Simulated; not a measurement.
LiBSiH5O (charge +1): molecular dynamics (part 1 of 3)

LiBSiH5O, charge +1, computed with RKS PBE/def2-SVPD.

It belongs to a series of runs on one base structure; here: dynamics from the highest image of the converged band.

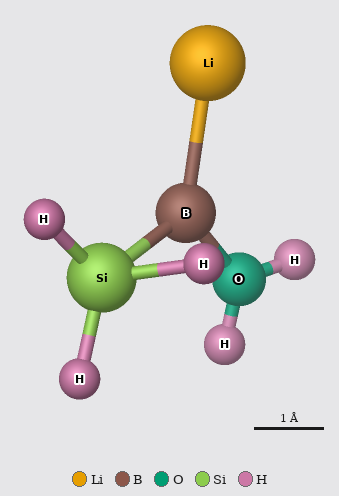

Fig. 1: The starting structure (ball-and-stick view, seen at a tilt). Sticks mark near contacts. Bond lengths as drawn: B–Li 2.22 Å, B–O 1.53 Å, B–Si 1.95 Å, H–O 0.98 Å and H–Si 1.49 to 1.58 Å.

**The input**
```yaml
crystal:
  periodic: [false, false, false]
  atoms:
    - { symbol: Li, position_ang: [-2.651546, 1.00015, 0.088365] }
    - { symbol: B, position_ang: [-0.494344, 0.523455, -0.079532] }
    - { symbol: O, position_ang: [0.698333, 1.38884, 0.339764] }
    - { symbol: Si, position_ang: [0.056559, -1.276591, -0.581108] }
    - { symbol: H, position_ang: [1.649967, 1.19107, 0.182462] }
    - { symbol: H, position_ang: [0.568292, 2.21739, 0.839911] }
    - { symbol: H, position_ang: [-0.254288, -1.017154, 0.94995] }
    - { symbol: H, position_ang: [-1.025328, -2.19808, -1.040286] }
    - { symbol: H, position_ang: [1.452354, -1.829079, -0.699527] }
total_charge: 1
basis:
  gaussian: { orbitals: def2-SVPD }
hamiltonian:
  xc: pbe
md:
  timestep: 0.5
  n_steps: 200
  ensemble: nve
  temperature: 100.0
  initial_velocities: maxwell_boltzmann
  seed: 10714
```

Run on 2 threads of Intel Xeon (Sapphire Rapids), 16 GiB of memory available, shared host.

Launch command:
```bash
dft run input.yaml --threads 2 --pin off --max-ram 3072MiB --backend cpu --events-out ev --progress --plain --runs-dir out
```

**Log**
```
Engine: dft, x86_64-unknown-linux-gnu
Functional definition: PBE
  parameter kappa = 0.804
  parameter beta = 0.06672455060314922
  exchange = pbe_x(kappa = kappa, mu = beta*pi^2/3)
  correlation = pbe_c(beta = beta)
1041 factors; their error is unknown
mean field evaluation 1: about -10851.3080 eV, gradient 8.3e1 eV
mean field evaluation 2: about -10793.7774 eV, gradient 1.7e2 eV
mean field evaluation 4: about -10865.7772 eV, gradient 9.2e0 eV
mean field evaluation 8: about -10866.1482 eV, gradient 2.1e-1 eV
mean field evaluation 16: about -10866.1101 eV, gradient 6.6e-5 eV
mean field -10866.11014176 eV, -399.3221823958 hartree, gradient 6.6e-5 eV, S^2 0.000000; 0 other end points of the search recorded, 0 dependent functions left out
the calculation of the forces begins
reference -10866.11020953 eV, -399.3221848863 hartree; 17, 17 occupied and 102, 102 virtual orbitals, 1041 factors
md step     0: t =     0.00 fs  T =   100.0 K  F+E_penalty+E_count = -10866.11014176 eV  E_kin = 0.090482 eV  conserved = -10866.01965976 eV  (27 SCF iters)
these checks for a lower state are left out or cut short: starts, cluster_reference, orbital_swaps, neighbouring_geometries, increment
1041 factors; their error is unknown
mean field -10866.10774811 eV, -399.3220944306 hartree, gradient 1.1e-5 eV, S^2 0.000000; 0 other end points of the search recorded, 0 dependent functions left out
the calculation of the forces begins
reference -10866.10781592 eV, -399.3220969228 hartree; 17, 17 occupied and 102, 102 virtual orbitals, 1041 factors
md step     1: t =     0.50 fs  T =    97.4 K  F+E_penalty+E_count = -10866.10774811 eV  E_kin = 0.088128 eV  conserved = -10866.01961992 eV  (30 SCF iters)
[... from here on the SCF iterations and repeated set-up lines of each step are left out, up to the last step ...]
md step     2: t =     1.00 fs  T =    90.5 K  F+E_penalty+E_count = -10866.10137724 eV  E_kin = 0.081901 eV  conserved = -10866.01947630 eV  (29 SCF iters)
md step     3: t =     1.50 fs  T =    81.8 K  F+E_penalty+E_count = -10866.09330961 eV  E_kin = 0.074017 eV  conserved = -10866.01929235 eV  (30 SCF iters)
md step     4: t =     2.00 fs  T =    74.3 K  F+E_penalty+E_count = -10866.08641018 eV  E_kin = 0.067247 eV  conserved = -10866.01916350 eV  (30 SCF iters)
md step     5: t =     2.50 fs  T =    70.2 K  F+E_penalty+E_count = -10866.08266864 eV  E_kin = 0.063509 eV  conserved = -10866.01915917 eV  (30 SCF iters)
md step     6: t =     3.00 fs  T =    69.5 K  F+E_penalty+E_count = -10866.08216214 eV  E_kin = 0.062890 eV  conserved = -10866.01927221 eV  (30 SCF iters)
md step     7: t =     3.50 fs  T =    70.4 K  F+E_penalty+E_count = -10866.08316004 eV  E_kin = 0.063734 eV  conserved = -10866.01942640 eV  (29 SCF iters)
md step     8: t =     4.00 fs  T =    70.4 K  F+E_penalty+E_count = -10866.08326534 eV  E_kin = 0.063733 eV  conserved = -10866.01953261 eV  (30 SCF iters)
md step     9: t =     4.50 fs  T =    67.7 K  F+E_penalty+E_count = -10866.08077716 eV  E_kin = 0.061235 eV  conserved = -10866.01954230 eV  (30 SCF iters)
md step    10: t =     5.00 fs  T =    61.9 K  F+E_penalty+E_count = -10866.07546710 eV  E_kin = 0.056005 eV  conserved = -10866.01946251 eV  (30 SCF iters)
md step    11: t =     5.50 fs  T =    54.3 K  F+E_penalty+E_count = -10866.06851061 eV  E_kin = 0.049173 eV  conserved = -10866.01933725 eV  (30 SCF iters)
md step    12: t =     6.00 fs  T =    47.1 K  F+E_penalty+E_count = -10866.06182606 eV  E_kin = 0.042606 eV  conserved = -10866.01921986 eV  (30 SCF iters)
md step    13: t =     6.50 fs  T =    42.1 K  F+E_penalty+E_count = -10866.05723931 eV  E_kin = 0.038086 eV  conserved = -10866.01915294 eV  (30 SCF iters)
md step    14: t =     7.00 fs  T =    40.5 K  F+E_penalty+E_count = -10866.05579775 eV  E_kin = 0.036638 eV  conserved = -10866.01915931 eV  (30 SCF iters)
md step    15: t =     7.50 fs  T =    42.2 K  F+E_penalty+E_count = -10866.05740134 eV  E_kin = 0.038163 eV  conserved = -10866.01923875 eV  (30 SCF iters)
md step    16: t =     8.00 fs  T =    45.8 K  F+E_penalty+E_count = -10866.06081267 eV  E_kin = 0.041447 eV  conserved = -10866.01936572 eV  (30 SCF iters)
md step    17: t =     8.50 fs  T =    49.3 K  F+E_penalty+E_count = -10866.06405878 eV  E_kin = 0.044563 eV  conserved = -10866.01949537 eV  (29 SCF iters)
md step    18: t =     9.00 fs  T =    50.4 K  F+E_penalty+E_count = -10866.06515555 eV  E_kin = 0.045584 eV  conserved = -10866.01957155 eV  (28 SCF iters)
md step    19: t =     9.50 fs  T =    48.0 K  F+E_penalty+E_count = -10866.06298098 eV  E_kin = 0.043430 eV  conserved = -10866.01955053 eV  (30 SCF iters)
md step    20: t =    10.00 fs  T =    42.6 K  F+E_penalty+E_count = -10866.05793763 eV  E_kin = 0.038510 eV  conserved = -10866.01942781 eV  (30 SCF iters)
md step    21: t =    10.50 fs  T =    36.2 K  F+E_penalty+E_count = -10866.05198030 eV  E_kin = 0.032724 eV  conserved = -10866.01925603 eV  (30 SCF iters)
md step    22: t =    11.00 fs  T =    31.7 K  F+E_penalty+E_count = -10866.04778418 eV  E_kin = 0.028660 eV  conserved = -10866.01912457 eV  (30 SCF iters)
md step    23: t =    11.50 fs  T =    31.2 K  F+E_penalty+E_count = -10866.04737905 eV  E_kin = 0.028274 eV  conserved = -10866.01910552 eV  (30 SCF iters)
md step    24: t =    12.00 fs  T =    35.2 K  F+E_penalty+E_count = -10866.05106595 eV  E_kin = 0.031863 eV  conserved = -10866.01920313 eV  (30 SCF iters)
md step    25: t =    12.50 fs  T =    42.0 K  F+E_penalty+E_count = -10866.05734837 eV  E_kin = 0.037995 eV  conserved = -10866.01935385 eV  (30 SCF iters)
md step    26: t =    13.00 fs  T =    49.1 K  F+E_penalty+E_count = -10866.06388172 eV  E_kin = 0.044407 eV  conserved = -10866.01947439 eV  (30 SCF iters)
md step    27: t =    13.50 fs  T =    54.4 K  F+E_penalty+E_count = -10866.06874364 eV  E_kin = 0.049231 eV  conserved = -10866.01951277 eV  (30 SCF iters)
md step    28: t =    14.00 fs  T =    57.2 K  F+E_penalty+E_count = -10866.07125803 eV  E_kin = 0.051791 eV  conserved = -10866.01946663 eV  (30 SCF iters)
md step    29: t =    14.50 fs  T =    58.2 K  F+E_penalty+E_count = -10866.07206982 eV  E_kin = 0.052700 eV  conserved = -10866.01936980 eV  (30 SCF iters)
md step    30: t =    15.00 fs  T =    59.0 K  F+E_penalty+E_count = -10866.07264341 eV  E_kin = 0.053375 eV  conserved = -10866.01926854 eV  (30 SCF iters)
md step    31: t =    15.50 fs  T =    61.2 K  F+E_penalty+E_count = -10866.07453982 eV  E_kin = 0.055336 eV  conserved = -10866.01920376 eV  (30 SCF iters)
md step    32: t =    16.00 fs  T =    65.8 K  F+E_penalty+E_count = -10866.07876560 eV  E_kin = 0.059566 eV  conserved = -10866.01920009 eV  (30 SCF iters)
md step    33: t =    16.50 fs  T =    73.1 K  F+E_penalty+E_count = -10866.08536897 eV  E_kin = 0.066106 eV  conserved = -10866.01926316 eV  (30 SCF iters)
md step    34: t =    17.00 fs  T =    81.8 K  F+E_penalty+E_count = -10866.09335897 eV  E_kin = 0.073983 eV  conserved = -10866.01937592 eV  (30 SCF iters)
md step    35: t =    17.50 fs  T =    90.1 K  F+E_penalty+E_count = -10866.10098386 eV  E_kin = 0.081483 eV  conserved = -10866.01950038 eV  (30 SCF iters)
md step    36: t =    18.00 fs  T =    95.9 K  F+E_penalty+E_count = -10866.10633728 eV  E_kin = 0.086751 eV  conserved = -10866.01958611 eV  (30 SCF iters)
md step    37: t =    18.50 fs  T =    97.9 K  F+E_penalty+E_count = -10866.10814784 eV  E_kin = 0.088559 eV  conserved = -10866.01958871 eV  (28 SCF iters)
md step    38: t =    19.00 fs  T =    96.1 K  F+E_penalty+E_count = -10866.10644924 eV  E_kin = 0.086953 eV  conserved = -10866.01949619 eV  (30 SCF iters)
md step    39: t =    19.50 fs  T =    92.2 K  F+E_penalty+E_count = -10866.10273123 eV  E_kin = 0.083384 eV  conserved = -10866.01934748 eV  (30 SCF iters)
md step    40: t =    20.00 fs  T =    88.5 K  F+E_penalty+E_count = -10866.09932052 eV  E_kin = 0.080102 eV  conserved = -10866.01921888 eV  (30 SCF iters)
md step    41: t =    20.50 fs  T =    87.3 K  F+E_penalty+E_count = -10866.09820952 eV  E_kin = 0.079030 eV  conserved = -10866.01917929 eV  (30 SCF iters)
md step    42: t =    21.00 fs  T =    89.3 K  F+E_penalty+E_count = -10866.10002143 eV  E_kin = 0.080779 eV  conserved = -10866.01924194 eV  (30 SCF iters)
md step    43: t =    21.50 fs  T =    93.3 K  F+E_penalty+E_count = -10866.10380592 eV  E_kin = 0.084447 eV  conserved = -10866.01935875 eV  (28 SCF iters)
md step    44: t =    22.00 fs  T =    97.6 K  F+E_penalty+E_count = -10866.10775329 eV  E_kin = 0.088294 eV  conserved = -10866.01945937 eV  (28 SCF iters)
md step    45: t =    22.50 fs  T =   100.3 K  F+E_penalty+E_count = -10866.11026201 eV  E_kin = 0.090765 eV  conserved = -10866.01949719 eV  (30 SCF iters)
md step    46: t =    23.00 fs  T =   100.8 K  F+E_penalty+E_count = -10866.11067719 eV  E_kin = 0.091211 eV  conserved = -10866.01946658 eV  (30 SCF iters)
md step    47: t =    23.50 fs  T =    99.5 K  F+E_penalty+E_count = -10866.10941193 eV  E_kin = 0.090019 eV  conserved = -10866.01939279 eV  (30 SCF iters)
md step    48: t =    24.00 fs  T =    97.6 K  F+E_penalty+E_count = -10866.10758490 eV  E_kin = 0.088275 eV  conserved = -10866.01930994 eV  (30 SCF iters)
md step    49: t =    24.50 fs  T =    96.4 K  F+E_penalty+E_count = -10866.10647684 eV  E_kin = 0.087227 eV  conserved = -10866.01924957 eV  (30 SCF iters)
md step    50: t =    25.00 fs  T =    97.0 K  F+E_penalty+E_count = -10866.10702735 eV  E_kin = 0.087795 eV  conserved = -10866.01923253 eV  (30 SCF iters)
md step    51: t =    25.50 fs  T =    99.7 K  F+E_penalty+E_count = -10866.10950021 eV  E_kin = 0.090235 eV  conserved = -10866.01926568 eV  (29 SCF iters)
md step    52: t =    26.00 fs  T =   103.9 K  F+E_penalty+E_count = -10866.11337694 eV  E_kin = 0.094038 eV  conserved = -10866.01933895 eV  (29 SCF iters)
md step    53: t =    26.50 fs  T =   108.4 K  F+E_penalty+E_count = -10866.11752060 eV  E_kin = 0.098095 eV  conserved = -10866.01942575 eV  (30 SCF iters)
md step    54: t =    27.00 fs  T =   111.8 K  F+E_penalty+E_count = -10866.12060818 eV  E_kin = 0.101121 eV  conserved = -10866.01948709 eV  (30 SCF iters)
md step    55: t =    27.50 fs  T =   113.0 K  F+E_penalty+E_count = -10866.12174147 eV  E_kin = 0.102255 eV  conserved = -10866.01948654 eV  (30 SCF iters)
md step    56: t =    28.00 fs  T =   112.3 K  F+E_penalty+E_count = -10866.12099644 eV  E_kin = 0.101584 eV  conserved = -10866.01941246 eV  (28 SCF iters)
md step    57: t =    28.50 fs  T =   110.8 K  F+E_penalty+E_count = -10866.11957400 eV  E_kin = 0.100280 eV  conserved = -10866.01929436 eV  (29 SCF iters)
md step    58: t =    29.00 fs  T =   110.7 K  F+E_penalty+E_count = -10866.11932395 eV  E_kin = 0.100129 eV  conserved = -10866.01919469 eV  (29 SCF iters)
md step    59: t =    29.50 fs  T =   113.4 K  F+E_penalty+E_count = -10866.12179317 eV  E_kin = 0.102623 eV  conserved = -10866.01917030 eV  (28 SCF iters)
md step    60: t =    30.00 fs  T =   119.5 K  F+E_penalty+E_count = -10866.12737311 eV  E_kin = 0.108142 eV  conserved = -10866.01923132 eV  (28 SCF iters)
md step    61: t =    30.50 fs  T =   128.0 K  F+E_penalty+E_count = -10866.13514445 eV  E_kin = 0.115809 eV  conserved = -10866.01933518 eV  (28 SCF iters)
md step    62: t =    31.00 fs  T =   137.1 K  F+E_penalty+E_count = -10866.14350656 eV  E_kin = 0.124086 eV  conserved = -10866.01942090 eV  (28 SCF iters)
md step    63: t =    31.50 fs  T =   145.5 K  F+E_penalty+E_count = -10866.15109209 eV  E_kin = 0.131640 eV  conserved = -10866.01945248 eV  (28 SCF iters)
md step    64: t =    32.00 fs  T =   152.4 K  F+E_penalty+E_count = -10866.15734725 eV  E_kin = 0.137917 eV  conserved = -10866.01943050 eV  (29 SCF iters)
md step    65: t =    32.50 fs  T =   158.2 K  F+E_penalty+E_count = -10866.16255178 eV  E_kin = 0.143172 eV  conserved = -10866.01937997 eV  (28 SCF iters)
md step    66: t =    33.00 fs  T =   163.7 K  F+E_penalty+E_count = -10866.16745422 eV  E_kin = 0.148125 eV  conserved = -10866.01932934 eV  (28 SCF iters)
md step    67: t =    33.50 fs  T =   169.7 K  F+E_penalty+E_count = -10866.17283040 eV  E_kin = 0.153532 eV  conserved = -10866.01929852 eV  (29 SCF iters)
md step    68: t =    34.00 fs  T =   176.7 K  F+E_penalty+E_count = -10866.17915492 eV  E_kin = 0.159857 eV  conserved = -10866.01929827 eV  (29 SCF iters)
md step    69: t =    34.50 fs  T =   184.7 K  F+E_penalty+E_count = -10866.18642328 eV  E_kin = 0.167093 eV  conserved = -10866.01933026 eV  (28 SCF iters)
md step    70: t =    35.00 fs  T =   193.1 K  F+E_penalty+E_count = -10866.19411844 eV  E_kin = 0.174730 eV  conserved = -10866.01938826 eV  (28 SCF iters)
md step    71: t =    35.50 fs  T =   201.0 K  F+E_penalty+E_count = -10866.20132356 eV  E_kin = 0.181869 eV  conserved = -10866.01945455 eV  (28 SCF iters)
md step    72: t =    36.00 fs  T =   207.2 K  F+E_penalty+E_count = -10866.20701021 eV  E_kin = 0.187508 eV  conserved = -10866.01950228 eV  (28 SCF iters)
md step    73: t =    36.50 fs  T =   211.1 K  F+E_penalty+E_count = -10866.21046708 eV  E_kin = 0.190964 eV  conserved = -10866.01950283 eV  (28 SCF iters)
md step    74: t =    37.00 fs  T =   212.5 K  F+E_penalty+E_count = -10866.21172772 eV  E_kin = 0.192283 eV  conserved = -10866.01944488 eV  (28 SCF iters)
md step    75: t =    37.50 fs  T =   212.6 K  F+E_penalty+E_count = -10866.21172943 eV  E_kin = 0.192381 eV  conserved = -10866.01934817 eV  (28 SCF iters)
md step    76: t =    38.00 fs  T =   213.0 K  F+E_penalty+E_count = -10866.21198456 eV  E_kin = 0.192721 eV  conserved = -10866.01926358 eV  (29 SCF iters)
md step    77: t =    38.50 fs  T =   215.0 K  F+E_penalty+E_count = -10866.21380141 eV  E_kin = 0.194557 eV  conserved = -10866.01924424 eV  (29 SCF iters)
md step    78: t =    39.00 fs  T =   219.0 K  F+E_penalty+E_count = -10866.21748698 eV  E_kin = 0.198179 eV  conserved = -10866.01930803 eV  (28 SCF iters)
md step    79: t =    39.50 fs  T =   224.0 K  F+E_penalty+E_count = -10866.22209226 eV  E_kin = 0.202673 eV  conserved = -10866.01941958 eV  (28 SCF iters)
md step    80: t =    40.00 fs  T =   228.1 K  F+E_penalty+E_count = -10866.22593092 eV  E_kin = 0.206413 eV  conserved = -10866.01951754 eV  (28 SCF iters)
md step    81: t =    40.50 fs  T =   229.8 K  F+E_penalty+E_count = -10866.22750403 eV  E_kin = 0.207948 eV  conserved = -10866.01955585 eV  (28 SCF iters)
md step    82: t =    41.00 fs  T =   228.4 K  F+E_penalty+E_count = -10866.22620838 eV  E_kin = 0.206679 eV  conserved = -10866.01952916 eV  (29 SCF iters)
md step    83: t =    41.50 fs  T =   224.3 K  F+E_penalty+E_count = -10866.22244644 eV  E_kin = 0.202983 eV  conserved = -10866.01946383 eV  (28 SCF iters)
md step    84: t =    42.00 fs  T =   218.7 K  F+E_penalty+E_count = -10866.21723564 eV  E_kin = 0.197840 eV  conserved = -10866.01939562 eV  (28 SCF iters)
md step    85: t =    42.50 fs  T =   212.5 K  F+E_penalty+E_count = -10866.21166599 eV  E_kin = 0.192317 eV  conserved = -10866.01934862 eV  (28 SCF iters)
md step    86: t =    43.00 fs  T =   206.9 K  F+E_penalty+E_count = -10866.20651034 eV  E_kin = 0.187179 eV  conserved = -10866.01933156 eV  (28 SCF iters)
md step    87: t =    43.50 fs  T =   201.9 K  F+E_penalty+E_count = -10866.20206949 eV  E_kin = 0.182727 eV  conserved = -10866.01934206 eV  (29 SCF iters)
md step    88: t =    44.00 fs  T =   197.6 K  F+E_penalty+E_count = -10866.19819613 eV  E_kin = 0.178823 eV  conserved = -10866.01937286 eV  (28 SCF iters)
md step    89: t =    44.50 fs  T =   193.4 K  F+E_penalty+E_count = -10866.19442203 eV  E_kin = 0.175011 eV  conserved = -10866.01941086 eV  (29 SCF iters)
md step    90: t =    45.00 fs  T =   188.7 K  F+E_penalty+E_count = -10866.19017812 eV  E_kin = 0.170742 eV  conserved = -10866.01943640 eV  (28 SCF iters)
md step    91: t =    45.50 fs  T =   183.1 K  F+E_penalty+E_count = -10866.18510712 eV  E_kin = 0.165679 eV  conserved = -10866.01942808 eV  (29 SCF iters)
md step    92: t =    46.00 fs  T =   176.9 K  F+E_penalty+E_count = -10866.17939381 eV  E_kin = 0.160020 eV  conserved = -10866.01937368 eV  (28 SCF iters)
md step    93: t =    46.50 fs  T =   170.9 K  F+E_penalty+E_count = -10866.17392828 eV  E_kin = 0.154642 eV  conserved = -10866.01928613 eV  (28 SCF iters)
md step    94: t =    47.00 fs  T =   166.7 K  F+E_penalty+E_count = -10866.17008043 eV  E_kin = 0.150873 eV  conserved = -10866.01920747 eV  (28 SCF iters)
md step    95: t =    47.50 fs  T =   165.6 K  F+E_penalty+E_count = -10866.16904796 eV  E_kin = 0.149859 eV  conserved = -10866.01918910 eV  (28 SCF iters)
md step    96: t =    48.00 fs  T =   167.8 K  F+E_penalty+E_count = -10866.17108861 eV  E_kin = 0.151834 eV  conserved = -10866.01925475 eV  (28 SCF iters)
md step    97: t =    48.50 fs  T =   172.2 K  F+E_penalty+E_count = -10866.17517680 eV  E_kin = 0.155799 eV  conserved = -10866.01937756 eV  (28 SCF iters)
md step    98: t =    49.00 fs  T =   176.7 K  F+E_penalty+E_count = -10866.17941785 eV  E_kin = 0.159924 eV  conserved = -10866.01949419 eV  (28 SCF iters)
md step    99: t =    49.50 fs  T =   179.5 K  F+E_penalty+E_count = -10866.18200527 eV  E_kin = 0.162459 eV  conserved = -10866.01954642 eV  (29 SCF iters)
md step   100: t =    50.00 fs  T =   179.7 K  F+E_penalty+E_count = -10866.18209809 eV  E_kin = 0.162580 eV  conserved = -10866.01951814 eV  (29 SCF iters)
md step   101: t =    50.50 fs  T =   177.5 K  F+E_penalty+E_count = -10866.18008458 eV  E_kin = 0.160647 eV  conserved = -10866.01943721 eV  (28 SCF iters)
md step   102: t =    51.00 fs  T =   174.4 K  F+E_penalty+E_count = -10866.17717899 eV  E_kin = 0.157829 eV  conserved = -10866.01935018 eV  (28 SCF iters)
md step   103: t =    51.50 fs  T =   171.8 K  F+E_penalty+E_count = -10866.17471373 eV  E_kin = 0.155419 eV  conserved = -10866.01929452 eV  (28 SCF iters)
md step   104: t =    52.00 fs  T =   170.5 K  F+E_penalty+E_count = -10866.17356121 eV  E_kin = 0.154278 eV  conserved = -10866.01928306 eV  (28 SCF iters)
md step   105: t =    52.50 fs  T =   170.9 K  F+E_penalty+E_count = -10866.17391363 eV  E_kin = 0.154606 eV  conserved = -10866.01930753 eV  (28 SCF iters)
md step   106: t =    53.00 fs  T =   172.4 K  F+E_penalty+E_count = -10866.17538003 eV  E_kin = 0.156028 eV  conserved = -10866.01935238 eV  (29 SCF iters)
md step   107: t =    53.50 fs  T =   174.4 K  F+E_penalty+E_count = -10866.17723134 eV  E_kin = 0.157830 eV  conserved = -10866.01940129 eV  (29 SCF iters)
```

Cost: the PBE/def2-SVPD dynamics run behind this (9 atoms in its input) took 4.5 min of wall time on 2 threads of Intel Xeon Platinum 8488C (Sapphire Rapids). The machine was shared, so the time is rough. The program was a development build.
